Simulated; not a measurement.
| atom | x (Å) | y (Å) | z (Å) |
| --- | --- | --- | --- |
| C | -0.1585 | 1.3127 | -0.4632 |
| N | -0.0288 | -0.0562 | -0.0359 |
| C | 0.7326 | -0.1933 | 1.1784 |
| Ga | -0.7510 | -1.4643 | -0.9357 |
| H | -0.7404 | 1.3772 | -1.3847 |
| H | -0.6615 | 1.9275 | 0.2977 |
| H | 0.8232 | 1.7721 | -0.6506 |
| H | 0.2684 | 0.3562 | 2.0106 |
| H | 1.7530 | 0.2007 | 1.0622 |
| H | 0.8095 | -1.2424 | 1.4709 |
| H | -1.5440 | -1.1147 | -2.2345 |
| H | -0.5024 | -2.8754 | -0.3152 |

Geometry: PBE0-D4/def2-TZVP.

Theory: RKS PBE0-D4/def2-TZVPP.

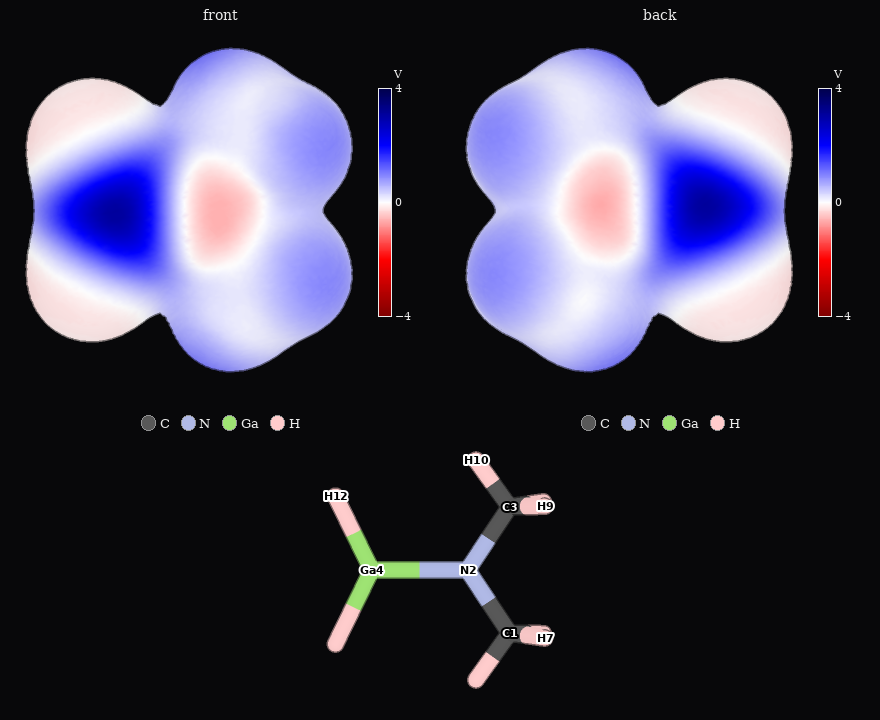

C$_{2}$H$_{8}$GaN (SMILES C[N](C)[GaH2]). The molecular electrostatic potential painted on the density surface at 0.004 e/bohr³, seen from the front and from behind; the colour scale runs from red (negative) to blue (positive). The bare structure is drawn below in the same view.

Q: Which sites attract a positive test charge, and which a negative one?

A: A positive charge is drawn to the negative regions and a negative charge to the positive ones. The most negative region (about −0.6 V, or −14 kcal/mol for a unit charge) lies over N2, the most positive (about +3.0 V, or +69 kcal/mol for a unit charge) over Ga4.

Run time: a run of the PBE0-D4/def2-TZVPP single point behind this (12 atoms in its input) took 3.2 s (wall time) on 4 threads of Arm Neoverse V1. The command was `dft run in.yaml --threads 4 --pin off --events-out ev --progress --plain --max-ram 10444MiB`. The host was shared, so the time is rough. The program was a development build.
